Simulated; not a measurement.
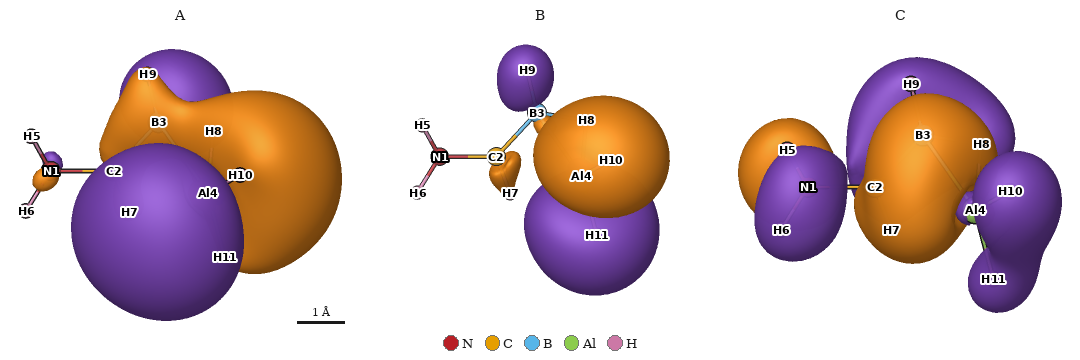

Figure 1: CH7AlBN. Three frontier orbitals at ±0.06 Å⁻³ᐟ² (orange and purple are the two phases), in no order.

Geometry: PBE0-D4/def2-TZVP.

Theory: RKS PBE0-D4/def2-TZVPP.

| atom | x (Å) | y (Å) | z (Å) |
| --- | --- | --- | --- |
| N | -0.9399 | 1.6247 | 0.5228 |
| C | -0.2044 | 0.7782 | -0.2414 |
| B | 1.0735 | 0.1419 | 0.1165 |
| Al | 0.1557 | -1.7105 | -0.2759 |
| H | -0.6441 | 1.8141 | 1.4643 |
| H | -1.9095 | 1.7883 | 0.3214 |
| H | -0.6445 | 0.6315 | -1.2287 |
| H | 1.6042 | -0.4981 | -0.8149 |
| H | 1.6844 | 0.2689 | 1.1353 |
| H | 0.5517 | -2.9475 | 0.6403 |
| H | -0.6617 | -1.9484 | -1.6191 |

Order the three orbitals by energy and name them.

Answer. B is the HOMO−1 (−8.22 eV). Its weight (Hirshfeld) is mainly on Al4 (about 35 %), H11 (about 35 %) and H10 (about 25 %). C is the HOMO (−6.07 eV). Its weight (Hirshfeld) is mainly on B3 (about 25 %), N1 (about 25 %), Al4 (about 15 %) and C2 (about 15 %). A is the LUMO (−0.99 eV). It lies mainly on Al4 (about 65 %) and B3 (about 10 %).

What is the HOMO–LUMO gap?

Answer. 5.08 eV between the orbital energies.

Run time: the PBE0-D4/def2-TZVPP single point behind this (11 atoms in its input) took 3.8 s of wall time on 2 threads of Arm Neoverse V1. The command was `dft run in.yaml --threads 2 --pin off --events-out ev --progress --plain --max-ram 4352MiB`. The host was shared, and the program was a development build.
